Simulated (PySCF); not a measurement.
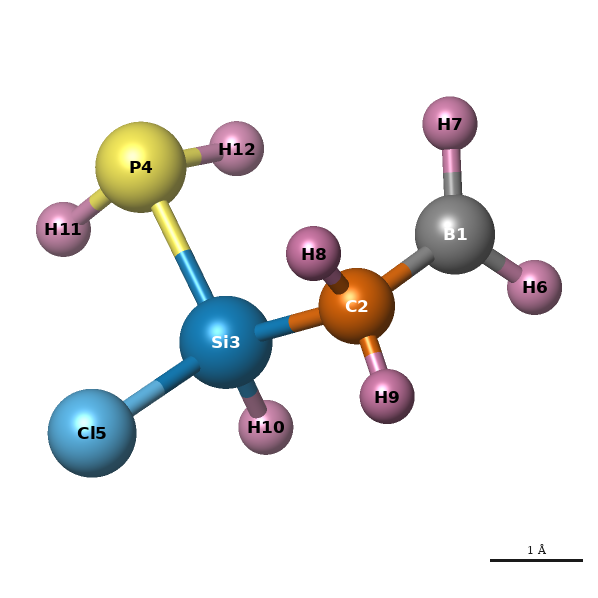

The view is orthographic, and the bar gives the scale. The geometry was computed by an optimisation with PBE0-D3(BJ)/def2-SVP. No frequency run is at hand to confirm it as a minimum.

Write Cartesian coordinates in Å in the frame of the picture: x to the right, y up, z towards the viewer, origin at the mean of the atomic positions.

```xyz
12
CH7BClPSi
B    1.76   0.49   0.30
C    0.69  -0.29   1.08
Si  -0.74  -0.69  -0.08
P   -1.67   1.22  -0.83
Cl  -2.20  -1.68   1.01
H    2.63  -0.09  -0.31
H    1.71   1.70   0.22
H    0.22   0.28   1.89
H    1.02  -1.28   1.44
H   -0.30  -1.62  -1.16
H   -2.51   0.54  -1.76
H   -0.62   1.43  -1.79
```

Timing: the PBE0-D3(BJ)/def2-SVP geometry optimisation behind this (12 atoms in its input) needed 58 s of wall time on one thread of Arm Neoverse V1, with a peak memory of 0.52 GiB. The host was shared with other jobs, which can slow a run.
